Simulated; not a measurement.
**Be3Ga2: from a guess to a relaxed structure**

The task: take a trial cell of Be3Ga2 to zero force and stress.

Program: an electronic-structure code. Level of theory: DFT PBE, scalar-relativistic, plane waves, PAW. These are calculated values, not measurements.

2 further runs of the same task are left out: 1 that didn't finish, 1 set aside as unsound or not needed.

## (1) Starting point

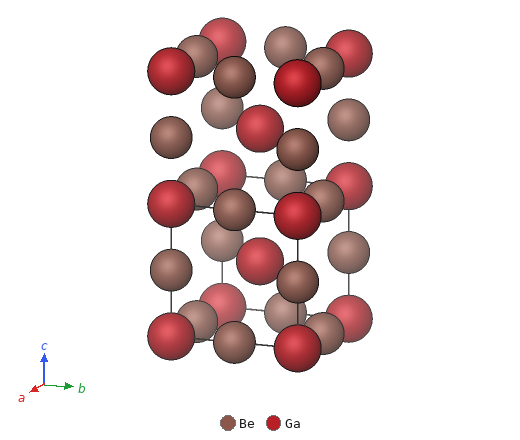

Start, viewed slightly off an axis; beryllium brown, gallium red. 1×1×2 cells are drawn. Atoms on the faces are drawn again on the opposite ones.

Structure file:

```cif
data_structure
_symmetry_space_group_name_H-M 'P 1'
_symmetry_Int_Tables_number 1
_cell_length_a 4.0633
_cell_length_b 4.0633
_cell_length_c 4.0633
_cell_angle_alpha 90.000
_cell_angle_beta 90.000
_cell_angle_gamma 90.000
_cell_volume 67.09
loop_
_atom_site_label
_atom_site_type_symbol
_atom_site_fract_x
_atom_site_fract_y
_atom_site_fract_z
_atom_site_occupancy
Be1 Be 0.50000 0.00000 0.00000 1
Be2 Be 0.00000 0.50000 0.00000 1
Be3 Be 0.00000 0.00000 0.50000 1
Ga1 Ga 0.00000 0.00000 0.00000 1
Ga2 Ga 0.50000 0.50000 0.50000 1
```

The cell is invented: random cell by space group and Wyckoff sites (Pm-3m, No. 221). Lengths come from tabulated atomic sizes and are only a guess.

## (2) A first look at the guess

The input, input.yaml:

```yaml
crystal:
  lattice:
    - [4.06333404, 0.0, 0.0]
    - [0.0, 4.06333404, 0.0]
    - [0.0, 0.0, 4.06333404]
  atoms:
    - { symbol: Be, position: [0.5, 0.0, 0.0] }
    - { symbol: Be, position: [0.0, 0.5, 0.0] }
    - { symbol: Be, position: [0.0, 0.0, 0.5] }
    - { symbol: Ga, position: [0.0, 0.0, 0.0] }
    - { symbol: Ga, position: [0.5, 0.5, 0.5] }
basis:
  ecutwfc: 420
kpoints:
  mp_grid: { grid: [4, 4, 4] }
hamiltonian:
  xc: pbe
scf:
  occupations: { method: gaussian, width: 0.1 }
  lower_state_search: "off"
output:
  forces: true
  stress: true
  eigenvalues: true
```

The run is started by

```
$ dft run input.yaml --threads 1 --pin off --max-ram 2048MiB --backend cpu --events-out ev --progress --plain --runs-dir out
```

Log, shortened:

```text
[...]
SCF converged after 7 iterations
Free energy (F): -7839.938969 eV
[...]
E sigma→0 (E₀):  -7839.938525 eV
Entropy (-TS):   -0.000889 eV (-0.178 meV/atom)
Fermi energy:    8.225816 eV
[...]
--- Forces (eV/Å), atoms counted from 1 ---
  atom   1  Be    -0.00000000    -0.00000000    -0.00000000
  atom   2  Be    -0.00000000     0.00000000    -0.00000000
  atom   3  Be     0.00000000     0.00000000     0.00000000
  atom   4  Ga    -0.00000000     0.00000000     0.00000000
  atom   5  Ga     0.00000000     0.00000000     0.00000000
[...]
--- Stress (GPa, compression-positive) ---
       12.622664       0.000000       0.000000
        0.000000      12.622664       0.000000
        0.000000       0.000000      12.622664
  P = ⅓ Tr σ = 12.6227 GPa (126.227 kbar)
--- Band table (eV; the first three rows and the last of 10) ---
  k-point 0: bands = ["-7.2048", "-7.2048", "-7.0056", "-7.0056", "-7.0056", "-6.5369", "-6.5369", "-6.5180", "-6.5180", "-6.5180", "-2.7843", "4.4373", "4.4373", "4.4373", "4.4668", "8.9695", "8.9695", "11.4354", "11.4354", "11.4354", "12.8778"]
[...]
```

Run time: 0.99 s. Hardware: 1 thread of Arm Neoverse V2, shared host; peak memory 0.29 GiB.

From the probe: pressure 12.6 GPa, largest force 0.00 eV/Å, gap on this mesh none (metal). A cheap, loose relaxation comes first.

## (3) Rough relaxation on the coarse mesh

input.yaml: that of step 2 with these lines changed.

```diff
@@ -24 +24,6 @@
   eigenvalues: true
+relax:
+  adjacent_minimum: "off"
+  f_tol: 0.04
+  max_steps: 70
+  cell: { stress_tol: 0.4 }
```

The run is started by

```
$ dft run input.yaml --threads 1 --pin off --max-ram 2048MiB --backend cpu --events-out ev --progress --plain --runs-dir out
```

Log:

```text
Warning: RAYON_NUM_THREADS=1 ignored (pool sized by the plan → 1); use --threads N
Engine: dft, aarch64-unknown-linux-gnu
Pseudopotentials: kind: paw
Pseudopotential: Be, paw, valence charge 2, recommended cutoff 420 eV (normal), Be.paw
Pseudopotential: Ga, paw, valence charge 13, recommended cutoff 420 eV (normal), Ga.paw
Functional definition: PBE
  parameter kappa = 0.804
  parameter beta = 0.06672455060314922
  exchange = pbe_x(kappa = kappa, mu = beta*pi^2/3)
  correlation = pbe_c(beta = beta)
Crystal: 5 atoms, lattice volume = 67.088 Å³
Basis set: ecut = 420 eV, 1357 PW (Γ), exchange–correlation on 60×60×60 points (8 copies of the dense FFT grid, shifted against one another)
Bands: 21, of which v1, the nominal top of the filled ones, is band 16 counted from 1 (15 counted from 0)
Symmetry: 48 space group operations
Space group: Pm-3m (ITA 221), of the structure as read, at distance tolerance 4.1e-5 Å
k-points: 10 of 64
Non-local potential: Be, projectors of the file, l = 0: 2, l = 1: 2, l = 2: 1
Non-local potential: Ga, projectors of the file, l = 0: 2, l = 1: 2, l = 2: 3, l = 3: 1
PAW form: soft (Blöchl's): semilocal exchange-correlation on the pseudo side does not see the compensation charge
PAW one-centre angular grid: Be, 110 points (default); XC on 64 Gauss nodes
PAW one-centre angular grid: Ga, 590 points (default); XC on 64 Gauss nodes
Initial density: superposition of atomic densities (neutral atoms: chi_scale 0, normalization atom), corrected by the library's trained network
Initial wavefunctions: pseudopotential atomic-orbital guess
Functional: x = pbe(κ = 0.804, μ = 0.2195149727645171), c = pbe(β = 0.06672455060314922)
SCF iter   1: F=—  HF=-7839.940134 eV  |F-HF|=—  |Δ(HF+E_count)|=         —  Δρ=3.59e-3  dr2=3.73e-3  ethr=1.77e-3  ⟨swp⟩=6.0  Hψ=1056  notcnv=0
preconditioner: auto → Resta (q_TF=auto, 2.412 Å⁻¹)  ε∞=4.3  [insulator: Δε(μ)=0.332 eV  Ē_g=14.073 eV  σ=0.100 eV  W_gap=0.98  n_scr=18 (ndim 8)  ℏωp=25.6 eV  f_vac=0.000  D(μ)=0.19/eV (n_scr^D=0)  ε∞_Penn≈4.3]
SCF iter   2: F=—  HF=-7839.939054 eV  |F-HF|=—  |Δ(HF+E_count)|=   1.08e-3  Δρ=1.81e-3  dr2=6.85e-4  ethr=1.16e-5  ⟨swp⟩=2.0  Hψ=415  notcnv=0
SCF iter   3: F=—  HF=-7839.939230 eV  |F-HF|=—  |Δ(HF+E_count)|=   1.76e-4  Δρ=7.58e-4  dr2=1.90e-4  ethr=2.14e-6  ⟨swp⟩=2.1  Hψ=312  notcnv=0
SCF iter   4: F=—  HF=-7839.939177 eV  |F-HF|=—  |Δ(HF+E_count)|=   5.34e-5  Δρ=1.14e-4  dr2=4.42e-6  ethr=5.94e-7  ⟨swp⟩=2.0  Hψ=359  notcnv=0
SCF iter   5: F=—  HF=-7839.938969 eV  |F-HF|=—  |Δ(HF+E_count)|=   2.08e-4  Δρ=4.48e-5  dr2=9.15e-7  ethr=1.38e-8  ⟨swp⟩=2.0  Hψ=342  notcnv=0
SCF iter   6: F=—  HF=-7839.938970 eV  |F-HF|=—  |Δ(HF+E_count)|=   8.63e-7  Δρ=2.78e-5  dr2=2.81e-7  ethr=2.86e-9  ⟨swp⟩=2.0  Hψ=364  notcnv=0
SCF iter   7: F=-7839.938969 eV  HF=-7839.938969 eV  |F-HF|=3.75e-9  |Δ(HF+E_count)|=   2.31e-7  Δρ=5.53e-6  dr2=1.18e-8  ethr=3.13e-10  ⟨swp⟩=6.8  Hψ=925  notcnv=0
SCF 1 converged in 7 iterations: F = -7839.938969 eV  dr2 = 1.18e-8
relax step   1: F+E_penalty+E_count = -7839.93896942 eV  Δ(F+E_penalty+E_count) = +0.000e0 eV  max|allowed force component| = 1.370e-29 eV/Å  Δτ_max = 0.0000 Å  P = +12.623 GPa  Ω = 67.088 Å³  (7 SCF iters, dr2 threshold 1.00e-7 eV, accepted)
Crystal: 5 atoms, lattice volume = 73.267 Å³
Basis set: ecut = 420 eV, 1365 PW (Γ), exchange–correlation on 60×60×60 points (8 copies of the dense FFT grid, shifted against one another)
Initial density: handed on by an earlier stage of this run
Initial wavefunctions: those handed on with the density
iter 1 solved again at ethr=1.57e-4 eV; its pass at ethr=3.10e-3 eV (dr2=5.03e-2 eV) is discarded
SCF iter   1: F=—  HF=-7840.277720 eV  |F-HF|=—  |Δ(HF+E_count)|=         —  Δρ=7.26e-3  dr2=5.18e-2  ethr=1.57e-4  ⟨swp⟩=1.4  Hψ=1280  notcnv=0
preconditioner: auto → Resta (q_TF=auto, 2.376 Å⁻¹)  ε∞=4.1  [insulator: Δε(μ)=0.397 eV  Ē_g=13.858 eV  σ=0.100 eV  W_gap=0.99  n_scr=18 (ndim 8)  ℏωp=24.5 eV  f_vac=0.000  D(μ)=0.07/eV (n_scr^D=0)  ε∞_Penn≈4.1]
SCF iter   2: F=—  HF=-7840.261637 eV  |F-HF|=—  |Δ(HF+E_count)|=   1.61e-2  Δρ=2.79e-3  dr2=1.07e-2  ethr=1.57e-4  ⟨swp⟩=2.2  Hψ=376  notcnv=0
SCF iter   3: F=—  HF=-7840.257655 eV  |F-HF|=—  |Δ(HF+E_count)|=   3.98e-3  Δρ=1.52e-3  dr2=1.40e-3  ethr=3.33e-5  ⟨swp⟩=2.0  Hψ=366  notcnv=0
SCF iter   4: F=—  HF=-7840.256671 eV  |F-HF|=—  |Δ(HF+E_count)|=   9.84e-4  Δρ=4.00e-4  dr2=6.52e-5  ethr=4.36e-6  ⟨swp⟩=2.0  Hψ=375  notcnv=0
SCF iter   5: F=—  HF=-7840.256559 eV  |F-HF|=—  |Δ(HF+E_count)|=   1.13e-4  Δρ=1.50e-4  dr2=1.13e-5  ethr=2.04e-7  ⟨swp⟩=2.0  Hψ=358  notcnv=0
SCF iter   6: F=—  HF=-7840.256546 eV  |F-HF|=—  |Δ(HF+E_count)|=   1.26e-5  Δρ=5.19e-5  dr2=1.68e-6  ethr=3.53e-8  ⟨swp⟩=2.0  Hψ=368  notcnv=0
SCF iter   7: F=-7840.256546 eV  HF=-7840.256546 eV  |F-HF|=3.99e-8  |Δ(HF+E_count)|=   5.47e-7  Δρ=1.16e-5  dr2=7.36e-8  ethr=1.56e-9  ⟨swp⟩=6.9  Hψ=1069  notcnv=0
SCF 2 converged in 7 iterations: F = -7840.256546 eV  dr2 = 7.36e-8
relax step   2: F+E_penalty+E_count = -7840.25654566 eV  Δ(F+E_penalty+E_count) = -3.176e-1 eV  max|allowed force component| = 1.027e-29 eV/Å  Δτ_max = 0.0000 Å  P = +4.461 GPa  Ω = 73.267 Å³  energy of the carried Pulay correction = -1.488e-3 eV  (7 SCF iters, dr2 threshold 5.00e-7 eV, accepted)
Crystal: 5 atoms, lattice volume = 77.147 Å³
Basis set: ecut = 420 eV, 1503 PW (Γ), exchange–correlation on 60×60×60 points (8 copies of the dense FFT grid, shifted against one another)
iter 1 solved again at ethr=4.67e-5 eV; its pass at ethr=3.10e-3 eV (dr2=1.49e-2 eV) is discarded
SCF iter   1: F=—  HF=-7840.323177 eV  |F-HF|=—  |Δ(HF+E_count)|=         —  Δρ=3.81e-3  dr2=1.57e-2  ethr=4.67e-5  ⟨swp⟩=2.0  Hψ=1320  notcnv=0
preconditioner: auto → Resta (q_TF=auto, 2.356 Å⁻¹)  ε∞=4.1  [insulator: Δε(μ)=0.419 eV  Ē_g=13.589 eV  σ=0.100 eV  W_gap=1.00  n_scr=18 (ndim 8)  ℏωp=23.9 eV  f_vac=0.000  D(μ)=0.04/eV (n_scr^D=0)  ε∞_Penn≈4.1]
SCF iter   2: F=—  HF=-7840.318395 eV  |F-HF|=—  |Δ(HF+E_count)|=   4.78e-3  Δρ=1.52e-3  dr2=3.33e-3  ethr=4.67e-5  ⟨swp⟩=2.8  Hψ=355  notcnv=0
SCF iter   3: F=—  HF=-7840.317182 eV  |F-HF|=—  |Δ(HF+E_count)|=   1.21e-3  Δρ=6.84e-4  dr2=2.92e-4  ethr=1.04e-5  ⟨swp⟩=2.0  Hψ=368  notcnv=0
SCF iter   4: F=—  HF=-7840.316895 eV  |F-HF|=—  |Δ(HF+E_count)|=   2.87e-4  Δρ=2.10e-4  dr2=1.93e-5  ethr=9.11e-7  ⟨swp⟩=2.0  Hψ=371  notcnv=0
SCF iter   5: F=—  HF=-7840.316905 eV  |F-HF|=—  |Δ(HF+E_count)|=   9.55e-6  Δρ=7.15e-5  dr2=2.76e-6  ethr=6.03e-8  ⟨swp⟩=2.0  Hψ=335  notcnv=0
SCF iter   6: F=-7840.316902 eV  HF=-7840.316902 eV  |F-HF|=2.54e-7  |Δ(HF+E_count)|=   3.05e-6  Δρ=2.00e-5  dr2=3.07e-7  ethr=1.56e-9  ⟨swp⟩=6.9  Hψ=1148  notcnv=0
SCF 3 converged in 6 iterations: F = -7840.316902 eV  dr2 = 3.07e-7
relax step   3: F+E_penalty+E_count = -7840.31690173 eV  Δ(F+E_penalty+E_count) = -6.036e-2 eV  max|allowed force component| = 8.382e-30 eV/Å  Δτ_max = 0.0000 Å  P = +0.743 GPa  Ω = 77.147 Å³  energy of the carried Pulay correction = -2.357e-3 eV  (6 SCF iters, dr2 threshold 5.00e-7 eV, accepted)
Crystal: 5 atoms, lattice volume = 77.971 Å³
iter 1 solved again at ethr=2.17e-6 eV; its pass at ethr=3.10e-3 eV (dr2=6.95e-4 eV) is discarded
SCF iter   1: F=—  HF=-7840.319045 eV  |F-HF|=—  |Δ(HF+E_count)|=         —  Δρ=7.26e-4  dr2=6.09e-4  ethr=2.17e-6  ⟨swp⟩=2.0  Hψ=1187  notcnv=0
preconditioner: auto → Resta (q_TF=auto, 2.352 Å⁻¹)  ε∞=4.1  [insulator: Δε(μ)=0.438 eV  Ē_g=13.487 eV  σ=0.100 eV  W_gap=1.00  n_scr=18 (ndim 8)  ℏωp=23.8 eV  f_vac=0.000  D(μ)=0.03/eV (n_scr^D=0)  ε∞_Penn≈4.1]
SCF iter   2: F=—  HF=-7840.318859 eV  |F-HF|=—  |Δ(HF+E_count)|=   1.86e-4  Δρ=3.19e-4  dr2=1.43e-4  ethr=1.90e-6  ⟨swp⟩=2.3  Hψ=285  notcnv=0
SCF iter   3: F=—  HF=-7840.318779 eV  |F-HF|=—  |Δ(HF+E_count)|=   8.03e-5  Δρ=8.97e-5  dr2=4.82e-6  ethr=4.47e-7  ⟨swp⟩=2.4  Hψ=372  notcnv=0
SCF iter   4: F=—  HF=-7840.318775 eV  |F-HF|=—  |Δ(HF+E_count)|=   4.02e-6  Δρ=4.88e-5  dr2=9.21e-7  ethr=1.56e-9  ⟨swp⟩=7.5  Hψ=1200  notcnv=0
SCF iter   5: F=-7840.318775 eV  HF=-7840.318775 eV  |F-HF|=4.63e-7  |Δ(HF+E_count)|=   2.90e-7  Δρ=1.93e-5  dr2=2.17e-7  ethr=1.56e-9  ⟨swp⟩=5.7  Hψ=957  notcnv=0
SCF 4 converged in 5 iterations: F = -7840.318775 eV  dr2 = 2.17e-7
relax step   4: F+E_penalty+E_count = -7840.31877475 eV  Δ(F+E_penalty+E_count) = -1.873e-3 eV  max|allowed force component| = 5.041e-29 eV/Å  Δτ_max = 0.0000 Å  P = +0.060 GPa  Ω = 77.971 Å³  energy of the carried Pulay correction = -2.536e-3 eV  (5 SCF iters, dr2 threshold 5.00e-7 eV, accepted)
Initial wavefunctions: pseudopotential atomic-orbital guess (no wavefunctions were taken with the density)
iter 1 solved again at ethr=1.98e-7 eV; its pass at ethr=3.10e-3 eV (dr2=6.32e-5 eV) is discarded
SCF iter   1: F=—  HF=-7840.316583 eV  |F-HF|=—  |Δ(HF+E_count)|=         —  Δρ=1.21e-3  dr2=2.70e-5  ethr=1.98e-7  ⟨swp⟩=2.5  Hψ=1473  notcnv=0
preconditioner: auto → Resta (q_TF=auto, 2.352 Å⁻¹)  ε∞=4.1  [insulator: Δε(μ)=0.442 eV  Ē_g=13.473 eV  σ=0.100 eV  W_gap=1.00  n_scr=18 (ndim 8)  ℏωp=23.8 eV  f_vac=0.000  D(μ)=0.03/eV (n_scr^D=0)  ε∞_Penn≈4.1]
SCF iter   2: F=—  HF=-7840.321024 eV  |F-HF|=—  |Δ(HF+E_count)|=   4.44e-3  Δρ=6.14e-4  dr2=7.18e-6  ethr=8.43e-8  ⟨swp⟩=2.5  Hψ=326  notcnv=0
SCF iter   3: F=—  HF=-7840.322479 eV  |F-HF|=—  |Δ(HF+E_count)|=   1.45e-3  Δρ=8.74e-5  dr2=7.11e-7  ethr=2.25e-8  ⟨swp⟩=2.0  Hψ=366  notcnv=0
SCF iter   4: F=—  HF=-7840.322491 eV  |F-HF|=—  |Δ(HF+E_count)|=   1.17e-5  Δρ=4.99e-6  dr2=1.46e-8  ethr=2.22e-9  ⟨swp⟩=2.0  Hψ=365  notcnv=0
SCF iter   5: F=—  HF=-7840.322491 eV  |F-HF|=—  |Δ(HF+E_count)|=   9.64e-9  Δρ=2.18e-6  dr2=3.43e-9  ethr=1.00e-11  ⟨swp⟩=4.2  Hψ=705  notcnv=0
SCF iter   6: F=-7840.322491 eV  HF=-7840.322491 eV  |F-HF|=9.09e-13  |Δ(HF+E_count)|=   1.41e-9  Δρ=9.25e-7  dr2=7.19e-10  ethr=1.00e-11  ⟨swp⟩=3.8  Hψ=624  notcnv=0
SCF 5 converged in 6 iterations: F = -7840.322491 eV  dr2 = 7.19e-10
relax step   5: F+E_penalty+E_count = -7840.32249073 eV  Δ(F+E_penalty+E_count) = -3.716e-3 eV  max|allowed force component| = 1.673e-29 eV/Å  Δτ_max = 0.0000 Å  P = +0.112 GPa  Ω = 77.971 Å³  stress off target by 1.12e-1 GPa  SCF on the basis re-selected at this cell (its energy is not comparable with the rows above)  (6 SCF iters)
basis re-selected at this cell: Δ(F+E_penalty+E_count) = -3.716e-3 eV, ΔP = +0.051 GPa vs the last step (what re-selecting the basis moved, of the pressure what is left beyond the Pulay correction that the steps carried, after the strain that the cell walked since its last selection, with what the two solves' SCF thresholds leave and, on support functions, any second-order correction that the steps lacked; it is no measure of the basis error at this ecutwfc). This SCF's stress stands 1.12e-1 GPa from its target on what of the cell is left free (relax.cell.stress_tol is 4.00e-1 GPa) and its largest allowed force component is 1.67e-29 eV/Å (relax.f_tol is 4.00e-2 eV/Å): within both
SCF converged after 6 iterations
Free energy (F): -7840.322491 eV
Harris-Foulkes:  -7840.322491 eV  (|F-HF|=9.09e-13)
Internal energy: -7840.322362 eV  (E = F + TS)
E sigma→0 (E₀):  -7840.322426 eV
Entropy (-TS):   -0.000129 eV (-0.026 meV/atom)
Fermi energy:    6.745360 eV
--- Per-component energies (eV) ---
  E_band       = -135.268871
  E_kinetic    = 282.031015
  E_local      = -4319.298365  (includes V_loc(G=0)·N_el)
  E_nonlocal   = 853.832869
  E_hartree    = 2014.046097
  E_xc         = -194.921512
  E_vxc        = -174.579102  (∫ρ·V_xc dr)
  E_paw        = -4143.678721  (= ΣΔE_a)
  E_vpaw       = -805.348578  (= ΣTr[D̂ρ^β])
  E_aug_tail   = -0.000207  (compensation charges beyond the density's cutoff)
  E_ewald      = -2332.333537
  E_smearing   = -0.000129  (= −TS)
  E_closure    = -0.000000  (closes the sum)
  Σ components = -7840.322491   (vs F -7840.322491, Δ=0.00e0)
--- Forces (eV/Å), atoms counted from 1 ---
  atom   1  Be    -0.00000000    -0.00000000    -0.00000000
  atom   2  Be    -0.00000000    -0.00000000     0.00000000
  atom   3  Be     0.00000000     0.00000000     0.00000000
  atom   4  Ga    -0.00000000    -0.00000000    -0.00000000
  atom   5  Ga     0.00000000    -0.00000000     0.00000000
  max |Σ_I F_I| component: 2.15e-29 eV/Å
--- Stress (GPa, compression-positive) ---
        0.111625      -0.000000      -0.000000
       -0.000000       0.111625      -0.000000
       -0.000000      -0.000000       0.111625
  P = ⅓ Tr σ = 0.1116 GPa (1.116 kbar)
--- Band table (eV; the first three rows and the last of 10) ---
  k-point 0: bands = ["-8.4032", "-8.4032", "-8.2470", "-8.2470", "-8.2470", "-8.0920", "-8.0920", "-8.0802", "-8.0802", "-8.0802", "-3.4457", "2.6771", "3.3719", "3.3719", "3.3719", "7.1303", "7.1303", "9.5055", "9.5055", "9.5055", "11.0073"]
  k-point 1: bands = ["-8.4070", "-8.4015", "-8.2499", "-8.2499", "-8.2448", "-8.0930", "-8.0871", "-8.0853", "-8.0853", "-8.0820", "-3.0423", "0.6474", "3.7824", "3.7824", "4.5316", "7.4628", "7.6727", "8.3086", "8.3086", "9.6654", "9.9532"]
  k-point 2: bands = ["-8.4109", "-8.3998", "-8.2528", "-8.2528", "-8.2425", "-8.0940", "-8.0903", "-8.0903", "-8.0838", "-8.0823", "-2.2684", "-0.8983", "4.4231", "4.4231", "5.5741", "6.2793", "6.9562", "6.9562", "8.3646", "8.5387", "11.4784"]
  k-point 9: bands = ["-8.4143", "-8.4143", "-8.2643", "-8.2643", "-8.2643", "-8.0959", "-8.0959", "-8.0959", "-8.0742", "-8.0742", "-1.1629", "2.0148", "2.9905", "2.9905", "2.9905", "3.7632", "3.7632", "3.7632", "12.8243", "12.8243", "14.3004"]
--- Relaxed structure (4 steps of the walk, 4 accepted, 1 SCFs on fresh bases) ---
  F+E_penalty+E_count = -7840.32249073 eV   max|allowed force component| = 1.673e-29 eV/Å   (the final SCF, on the basis selected at the relaxed cell)
  cell:  # Å, volume = 77.9711 Å³
    - [4.272131159424071, -1.0246549157247716e-33, 2.5679065925163148e-34]
    - [-5.110735972215086e-34, 4.272131159424071, -2.5679065925163143e-34]
    - [2.5679065925163148e-34, -2.5679065925163143e-34, 4.272131159424071]
  atoms:
    - { symbol: Be, position: [0.49999999999999994, -6.517194125424629e-36, -9.874536554106798e-38] }
    - { symbol: Be, position: [8.689592167371808e-36, 0.49999999999999994, -2.0736526762906104e-36] }
    - { symbol: Be, position: [1.2639406788812536e-35, -5.5297404700390894e-36, 0.49999999999999994] }
    - { symbol: Ga, position: [4.739777545825131e-36, -6.517194125435419e-36, -9.874536553029254e-38] }
    - { symbol: Ga, position: [0.49999999999999994, 0.49999999999999994, 0.49999999999999994] }
```

Wall time 5.3 s (1 thread of Arm Neoverse V2, shared host); peak memory 0.31 GiB.

The steps of the relaxation:

| step | E - E(step 1) (eV/cell) | largest force component (eV/Å) | pressure (GPa) | volume (Å³) |
| --- | --- | --- | --- | --- |
| 1 | 0.0000 | 0.0000 | 12.62 | 67.09 |
| 2 | -0.3176 | 0.0000 | 4.46 | 73.27 |
| 3 | -0.3779 | 0.0000 | 0.74 | 77.15 |
| 4 | -0.3798 | 0.0000 | 0.06 | 77.97 |
| 5 | -0.3835 | 0.0000 | 0.11 | 77.97 |

Step 1 is the start. Step 5 repeats the geometry before it on a plane-wave basis chosen anew for that cell, so its energy need not be comparable with the rows above.

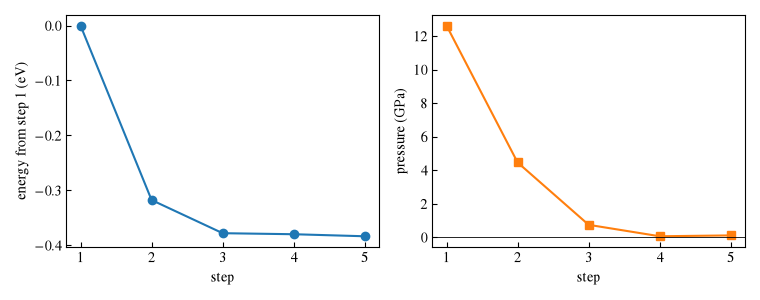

Energy and pressure along the relaxation.

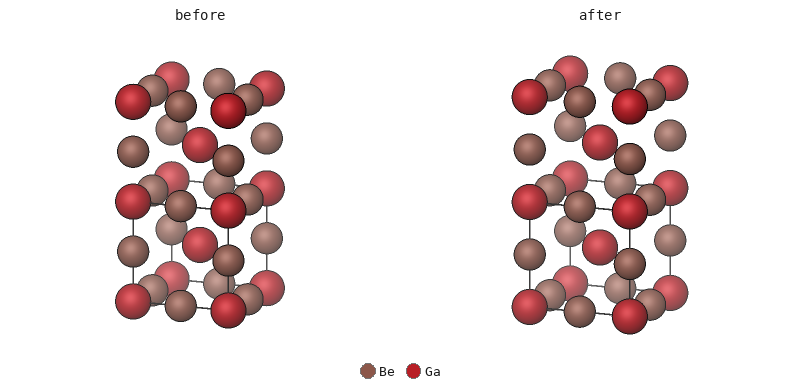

Before and after, at one scale.

|  | before | after | change |
| --- | --- | --- | --- |
| a (Å) | 4.063 | 4.272 | +5.1 % |
| b (Å) | 4.063 | 4.272 | +5.1 % |
| c (Å) | 4.063 | 4.272 | +5.1 % |
| volume (Å³/atom) | 13.42 | 15.59 | +16.2 % |
| shortest distance (Å) | 2.032 | 2.136 | +5.1 % |
| space group (0.01 Å) | Pm-3m | Pm-3m | same |

Forces and stress were held to the start's 48 operations: a distortion of lower symmetry was not tested.

(Part 1 of 2 ends here.)
